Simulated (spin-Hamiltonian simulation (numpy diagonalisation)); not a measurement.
# Muonium with an anisotropic coupling

Computed from the exact levels of a muon and an electron spin that couple to one another. The muon's hyperfine coupling is 4240 MHz along its axis and 3960 MHz across it; the field makes 90° with the axis. In the right-hand plot larger points have a larger amplitude, and those under 0.02 are left out.

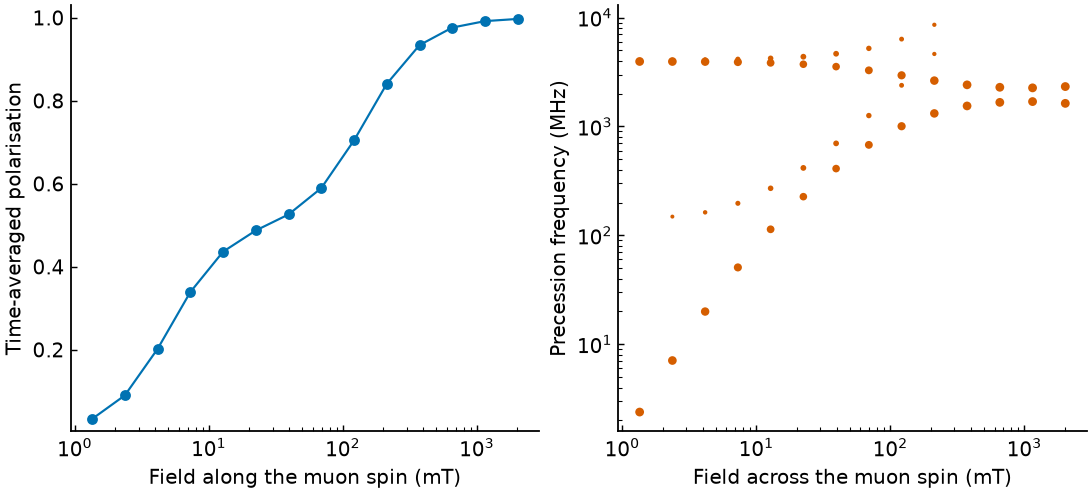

At the lowest field the muon keeps 3 % of its polarisation on average; at 2025 mT along its spin it keeps 100 %. The field decouples it from the electron. At 2025 mT across the spin two frequencies remain, 1630.1 and 2325.9 MHz. Their sum, 3956 MHz, is the coupling for this field direction, √(A∥² cos²θ + A⊥² sin²θ).
